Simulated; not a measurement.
# Single-point calculation of Pb

Pb (P6₃/mmc, 2 atoms in the cell), computed with DFT, PBE, norm-conserving pseudopotentials, the program's default files, scalar-relativistic, no spin polarisation.

It belongs to a series of runs on one base structure; here: volume scaled by 0.5, norm-conserving files. Figures and captions count atoms from 1; the log counts them from 0 in places.

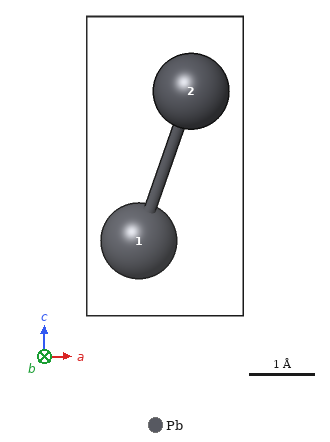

Fig. 1: The structure (ball-and-stick view of the cell of the calculation, along the b axis; atoms are numbered from 1 in the order of the input). An atom can appear more than once, as a periodic image. Near neighbours in the periodic cell (some may lie outside the picture): Pb has 12 Pb at 2.81 to 2.83 Å.

## The input
```yaml
crystal:
  lattice:
    - [2.8125402702, 0.0, 0.0]
    - [-1.4062701351, 2.4357313231, 0.0]
    - [0.0, 0.0, 4.6457688287]
  atoms:
    - { symbol: Pb, position: [0.3333333333, 0.6666666667, 0.25] }
    - { symbol: Pb, position: [0.6666666667, 0.3333333333, 0.75] }
kpoints:
  mp_grid: { grid: [14, 14, 8] }
scf:
  occupations: { method: fermi_dirac, width: 0.05 }
hamiltonian:
  xc: pbe
  pseudopotentials: { kind: nc }
output:
  forces: true
  stress: true
  eigenvalues: true
```

Hardware: 1 thread of AMD EPYC (Zen 5), 32 GiB of memory available, shared host.

Run as:
```bash
dft run input.yaml --threads 1 --pin off --max-ram 2048MiB --backend cpu --events-out ev --progress --plain --runs-dir out
```

## What the program printed
```
Engine: dft, x86_64-unknown-linux-gnu
Pseudopotentials: kind: nc
Pseudopotential: Pb, nc, valence charge 14, recommended cutoff 850 eV (normal), Pb.nc.paw
Functional definition: PBE
  parameter kappa = 0.804
  parameter beta = 0.06672455060314922
  exchange = pbe_x(kappa = kappa, mu = beta*pi^2/3)
  correlation = pbe_c(beta = beta)
Crystal: 2 atoms, lattice volume = 31.826 Å³
Basis set: ecut = 850 eV, 1787 PW (Γ), exchange–correlation on 54×54×90 points (8 copies of the dense FFT grid, shifted against one another)
Bands: 18, of which v1, the nominal top of the filled ones, is band 14 counted from 1 (13 counted from 0)
Symmetry: 24 space group operations
Space group: P63/mmc (ITA 194), of the structure as read, at distance tolerance 3.2e-5 Å
k-points: 120 of 1568
Non-local potential: Pb, projectors of the file, l = 0: 3, l = 1: 3, l = 2: 2, l = 3: 1
Initial density: superposition of atomic densities (chi_scale 0.1, normalization cell)
Initial wavefunctions: pseudopotential atomic-orbital guess
Functional: x = pbe(κ = 0.804, μ = 0.2195149727645171), c = pbe(β = 0.06672455060314922)
SCF iter   1: F=—  HF=-4501.807997 eV  |F-HF|=—  |Δ(HF+E_count)|=         —  Δρ=2.92e-2  dr2=1.91e-1  ethr=3.10e-3  ⟨swp⟩=19.6  Hψ=27790  notcnv=0
preconditioner: auto → none  [metal: Δε(μ)=0.025 eV  Ē_g=20.139 eV  σ=0.050 eV  W_gap=0.13  n_scr=8 (ndim 8)  ℏωp=34.8 eV  f_vac=0.000  D(μ)=0.64/eV (n_scr^D=2)  sad-step TF]
SCF iter   2: F=—  HF=-4501.753743 eV  |F-HF|=—  |Δ(HF+E_count)|=   5.43e-2  Δρ=1.66e-2  dr2=6.34e-2  ethr=6.81e-4  ⟨swp⟩=7.3  Hψ=8299  notcnv=0  defer=59
SCF iter   3: F=—  HF=-4501.730578 eV  |F-HF|=—  |Δ(HF+E_count)|=   2.32e-2  Δρ=1.72e-3  dr2=2.61e-4  ethr=2.26e-4  ⟨swp⟩=6.0  Hψ=8047  notcnv=0  defer=48
SCF iter   4: F=—  HF=-4501.730649 eV  |F-HF|=—  |Δ(HF+E_count)|=   7.09e-5  Δρ=3.13e-4  dr2=3.04e-5  ethr=9.31e-7  ⟨swp⟩=6.0  Hψ=8732  notcnv=0  defer=44
SCF iter   5: F=—  HF=-4501.730637 eV  |F-HF|=—  |Δ(HF+E_count)|=   1.24e-5  Δρ=3.61e-5  dr2=2.92e-7  ethr=1.08e-7  ⟨swp⟩=5.0  Hψ=7311  notcnv=0  defer=44
SCF iter   6: F=-4501.730637 eV  HF=-4501.730637 eV  |F-HF|=7.56e-9  |Δ(HF+E_count)|=   1.56e-7  Δρ=6.82e-6  dr2=1.24e-8  ethr=3.57e-10  ⟨swp⟩=26.5  Hψ=33913  notcnv=0
SCF 1 converged in 6 iterations: F = -4501.730637 eV  dr2 = 1.24e-8
SCF converged after 6 iterations
Free energy (F): -4501.730637 eV
Harris-Foulkes:  -4501.730637 eV  (|F-HF|=7.56e-9)
Internal energy: -4501.724778 eV  (E = F + TS)
E sigma→0 (E₀):  -4501.727707 eV
Entropy (-TS):   -0.005859 eV (-2.929 meV/atom)
Fermi energy:    25.537547 eV
--- Per-component energies (eV) ---
  E_band       = 284.573222
  E_kinetic    = 1997.346161
  E_local      = -1246.068455  (includes V_loc(G=0)·N_el)
  E_nonlocal   = -616.732376
  E_hartree    = 406.077735
  E_xc         = -1801.645106
  E_vxc        = -662.131571  (∫ρ·V_xc dr)
  E_ewald      = -3240.702737
  E_smearing   = -0.005859  (= −TS)
  E_closure    = -0.000000  (closes the sum)
  Σ components = -4501.730637   (vs F -4501.730637, Δ=0.00e0)
--- Forces (eV/Å), atoms counted from 1 ---
  atom   1  Pb     0.00000000    -0.00000000     0.00000000
  atom   2  Pb     0.00000000     0.00000000     0.00000000
  max |Σ_I F_I| component: 5.55e-17 eV/Å
--- Stress (GPa, compression-positive) ---
      151.687994       0.000000       0.000000
        0.000000     151.687994       0.000000
        0.000000       0.000000     151.723375
  P = ⅓ Tr σ = 151.6998 GPa (1516.998 kbar)
--- Band table (eV; the first three rows and the last of 120) ---
  k-point 0: bands = ["5.5999", "6.3762", "6.4992", "6.4992", "6.6488", "6.6488", "6.9397", "6.9956", "6.9956", "7.8393", "7.8393", "16.4418", "16.5860", "34.0133", "35.2674", "35.3393", "35.3393", "35.7919"]
  k-point 1: bands = ["5.6296", "6.3552", "6.4752", "6.4752", "6.6278", "6.6278", "7.0582", "7.0582", "7.0857", "7.8235", "7.8235", "14.3407", "18.9177", "33.7759", "34.9609", "35.3794", "35.3794", "35.5714"]
  k-point 2: bands = ["5.7146", "6.2780", "6.4380", "6.4380", "6.5737", "6.5737", "7.2048", "7.2048", "7.5418", "7.7722", "7.7722", "12.4195", "21.5260", "32.6089", "34.2220", "35.0705", "35.5295", "35.5295"]
  k-point 119: bands = ["5.9940", "5.9940", "6.5309", "6.5309", "6.8458", "6.8458", "7.1725", "7.1725", "7.8834", "7.8834", "18.7236", "18.7236", "20.2753", "20.2753", "22.8316", "22.8316", "33.1878", "33.1878"]
```

## Key numbers

```json
{"quantity": "outcome", "value": "converged"}
{"quantity": "space group (tolerance 0.01 Å)", "value": "P6₃/mmc (194)"}
{"quantity": "electrons treated", "value": "28"}
{"quantity": "free energy", "value": "−4501.7306 eV"}
{"quantity": "Fermi energy", "value": "25.538 eV"}
{"quantity": "pressure", "value": "151.70 GPa"}
{"quantity": "largest force (length of the vector)", "value": "under 0.001 eV/Å"}
{"quantity": "wall time", "value": "6.3 s"}
{"quantity": "peak memory", "value": "0.4 GiB"}
```

Spin–orbit coupling is left out, which matters for Pb. The cell is under a pressure of 152 GPa at this level, so it is not at its equilibrium volume.
